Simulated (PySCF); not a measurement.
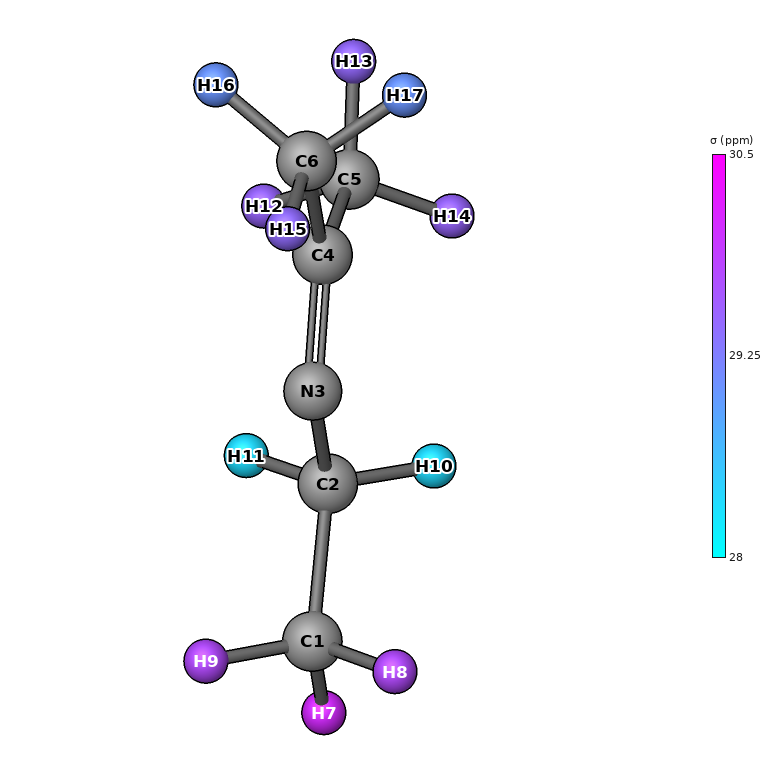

Atoms are coloured by their isotropic NMR shieldings (H only, the others grey). The computed structure is the end point of a PBE0-D3(BJ)/def2-SVP optimisation. No frequency run is at hand to confirm it as a minimum. Properties computed with GIAO PBE0/pcSseg-1 NMR shielding, non-relativistic, IEF-PCM chloroform (PySCF 2.14.0).

Q: Which H atom is the most shielded (lowest chemical shift)?

A: H7 (30.08 ppm).

Q: Which H atom is the least shielded (highest chemical shift)?

A: H10, H11 (28.34 ppm).

Q: How wide is the range of H shifts?

A: 1.74 ppm.

Give the isotropic NMR shieldings of the H atoms atom by atom.

```tsv
atom	σ (ppm)
H7	30.08
H8	29.76
H9	29.77
H10	28.34
H11	28.34
H12	29.50
H13	29.46
H14	29.50
H15	29.43
H16	29.04
H17	29.04
```

Time and hardware: the PBE0/pcSseg-1 NMR shielding run behind this (17 atoms in its input) took 50 s on one thread (processor not recorded).
